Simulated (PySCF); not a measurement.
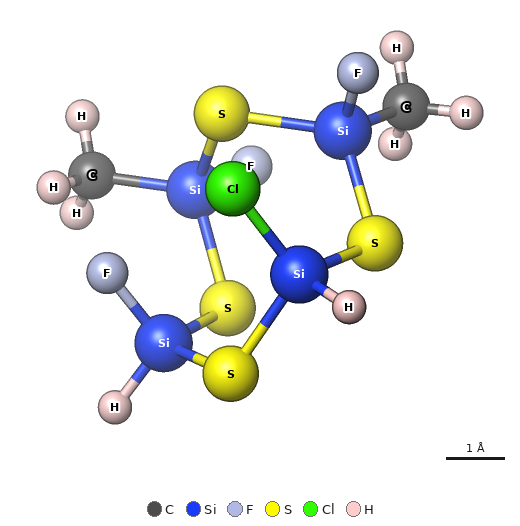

**Figure 1.** The input geometry (ball-and-stick view, seen at a tilt).

# NMR shielding calculation, with input and output: C2H8ClF3S4Si4

C2H8ClF3S4Si4, computed with GIAO PBE0/6-31G* NMR shielding, non-relativistic, gas phase (PySCF 2.14.0).

The geometry comes from this level: GFN2-xTB. Figures and captions count atoms from 1; the log counts them from 0 in places.

**Input file**
```
{"job": {"xc": "PBE0", "basis": "6-31G*", "kind": "nmr", "pop": false}, "charge": 0, "multiplicity": 1}
C     -1.474801    -2.959904    -0.613303
Si    -0.401149    -1.661240     0.223492
F      0.627449    -2.359696     1.252154
S     -1.470872    -0.337349     1.547842
Si    -2.760302     0.786154     0.257040
F     -2.608028     0.166399    -1.223263
S     -2.381235     2.881920     0.184900
Si    -0.340136     3.170502    -0.503483
Cl    -0.132431     2.573224    -2.399722
S      1.042154     2.252428     0.871292
Si     2.057789     0.642698    -0.149111
C      3.199965    -0.195981     1.087425
F      2.906224     1.337658    -1.330200
S      0.795409    -0.688262    -1.272907
H     -2.130151    -2.513241    -1.354046
H     -2.089153    -3.478101     0.116780
H     -0.854654    -3.694571    -1.117163
H     -4.136339     0.606846     0.632712
H     -0.169172     4.591072    -0.300931
H      2.637901    -0.699560     1.867650
H      3.849745     0.533518     1.560734
H      3.821377    -0.935129     0.590258
```

The first line tells a small driver script what to run in PySCF; the rest is the geometry in Å.

Run as:
```bash
OMP_NUM_THREADS=1 python <driver script> task.json out
```

**What the program printed**
```
coarse grid: 25008 points
cycle   1  E = -3590.1826674458  dE =  1.728e+00  |g| = 1.059e+00  |ddm| = 4.780e+00
cycle   2  E = -3589.9696451314  dE =  2.130e-01  |g| = 1.553e+00  |ddm| = 2.521e+00
cycle   3  E = -3590.4165762564  dE = -4.469e-01  |g| = 1.488e-01  |ddm| = 1.516e+00
cycle   4  E = -3590.4217318171  dE = -5.156e-03  |g| = 3.391e-02  |ddm| = 2.065e-01
cycle   5  E = -3590.4220101842  dE = -2.784e-04  |g| = 1.056e-02  |ddm| = 5.041e-02
cycle   6  E = -3590.4220434941  dE = -3.331e-05  |g| = 1.703e-03  |ddm| = 1.815e-02
cycle   7  E = -3590.4220442834  dE = -7.893e-07  |g| = 7.535e-04  |ddm| = 3.470e-03
final grid: 206640 points
cycle   8  E = -3590.2690502591  dE = -2.231e-05  |g| = 9.977e-03  |ddm| = 3.879e-02
cycle   9  E = -3590.2690385498  dE =  1.171e-05  |g| = 1.184e-02  |ddm| = 2.717e-02
cycle  10  E = -3590.2690801180  dE = -4.157e-05  |g| = 7.371e-04  |ddm| = 1.482e-02
cycle  11  E = -3590.2690802476  dE = -1.296e-07  |g| = 1.938e-04  |ddm| = 1.128e-03
cycle  12  E = -3590.2690802543  dE = -6.708e-09  |g| = 5.732e-05  |ddm| = 2.329e-04
cycle  13  E = -3590.2690802550  dE = -6.730e-10  |g| = 1.285e-05  |ddm| = 7.345e-05
```

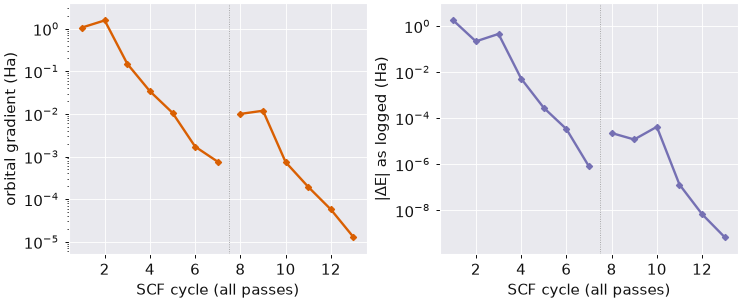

**Figure 2.** Convergence of the self-consistent field: orbital gradient and size of the energy change against the SCF cycle. The dotted line marks the change from a coarse to the final integration grid. The first 7 cycles use a coarse grid, the final grid takes over at cycle 8, and the field converges after 13 cycles in all.

```
converged SCF energy = -3590.2690802550

GIAO shielding tensors (ppm)
atom      isotropic    diamagn.    paramagn.     s11        s22        s33       span
  0 C      187.512     253.873     -66.361    177.489    178.989    206.058     28.569
  1 Si     368.732     881.369    -512.638    331.213    376.525    398.457     67.245
  2 F      313.191     470.135    -156.944    275.933    320.758    342.881     66.948
  3 S      673.201    1063.271    -390.070    535.709    716.367    767.527    231.818
  4 Si     376.667     880.644    -503.977    338.095    389.784    402.122     64.028
  5 F      318.677     473.246    -154.570    262.255    342.187    351.588     89.333
  6 S      603.834    1059.077    -455.243    516.253    601.710    693.539    177.285
  7 Si     382.045     879.956    -497.911    337.644    392.252    416.237     78.593
  8 Cl     867.211    1150.579    -283.367    764.764    884.168    952.702    187.938
  9 S      620.121    1062.348    -442.228    567.746    608.567    684.049    116.302
 10 Si     365.982     879.378    -513.396    333.125    378.019    386.802     53.678
 11 C      186.708     254.311     -67.603    176.211    179.484    204.429     28.218
 12 F      312.755     465.631    -152.875    270.552    323.919    343.795     73.243
 13 S      613.761    1064.545    -450.784    562.678    597.658    680.947    118.269
 14 H       31.709      31.459       0.250     26.523     32.247     36.358      9.835
 15 H       31.825      29.191       2.634     27.321     29.215     38.940     11.619
 16 H       31.744      29.740       2.004     26.623     29.441     39.167     12.544
 17 H       26.199      27.766      -1.567     21.349     23.549     33.699     12.350
 18 H       26.101      27.617      -1.516     21.862     23.162     33.278     11.416
 19 H       31.584      32.683      -1.099     26.545     32.283     35.922      9.377
 20 H       31.694      28.844       2.850     26.375     29.396     39.312     12.938
 21 H       31.714      29.778       1.936     27.413     28.971     38.758     11.345
```

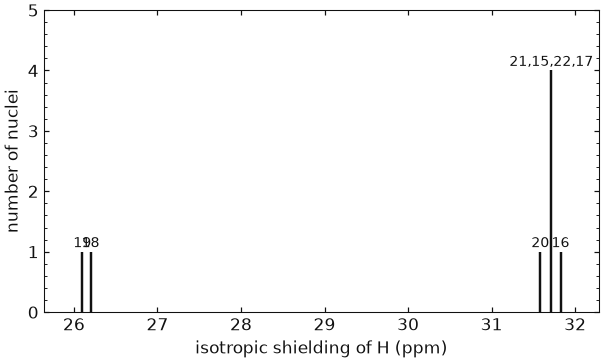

**Figure 3.** Isotropic shieldings of the hydrogen nuclei in this fixed geometry, labelled by atom number; shielding grows to the right, so chemical shift grows to the left. The least shielded is H19 (26.1 ppm), the most shielded H16 (31.8 ppm).

**Summary**

- outcome: converged
- total energy: −3590.269080 hartree
- HOMO: −7.57 eV
- LUMO: −0.83 eV
- dipole moment: 1.83 D
- isotropic shielding, C: 186.7 to 187.5 ppm
- isotropic shielding, Si: 366.0 to 382.0 ppm
- isotropic shielding, F: 312.8 to 318.7 ppm
- isotropic shielding, S: 603.8 to 673.2 ppm
- isotropic shielding, Cl: 867.2 ppm
- hardware: 1 CPU thread, shared host
- wall time: 1.7 min
- peak memory: 1.6 GiB

Hardware: one thread of Arm Neoverse V1. The machine was shared with other jobs.
